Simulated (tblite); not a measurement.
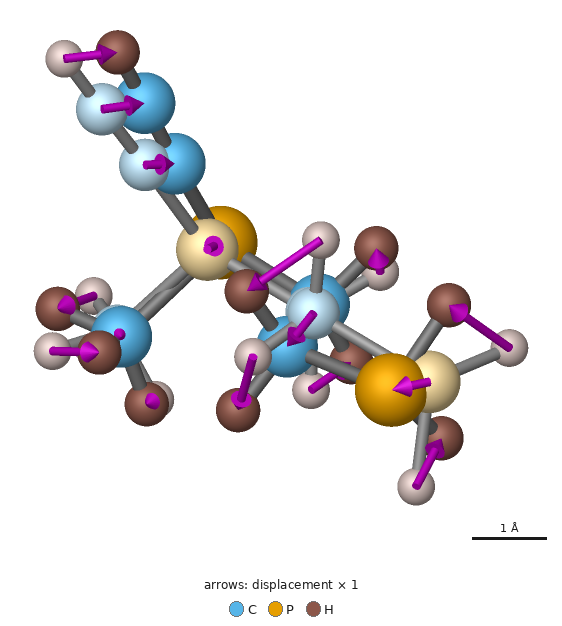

This is a relaxation of C5H10P2. The starting structure is drawn faded, the final one solid; purple arrows show the displacements, at their true length. The two geometries are superimposed by the best rigid fit.

The picture is a ball-and-stick view, seen from a free direction.

The calculation used GFN2-xTB geometry optimisation, gas phase in tblite. 

Atoms of which element are displaced furthest, and by how much?

Hydrogen: up to 1.37 Å, against 0.67 Å for carbon.

What did the optimiser do to the structure, and how much energy did it gain?

An H atom moves most after the best rigid fit: 1.37 Å. Largest moves by element: H 1.37 Å, C 0.67 Å, P 0.57 Å. Near-neighbour distances that change, for instance: H–P 1.459 → 1.395 Å, C–P 1.816 → 1.873 Å, C–C 1.481 → 1.520 Å, C–H 1.125 → 1.088 Å. Among the angles between lasting bonds that change: H–P–H 108.2° → 91.8°, C–P–C 113.6° → 97.6°, C–P–C 115.4° → 100.6°. After 184 geometry steps the energy has fallen by 1.853 eV.
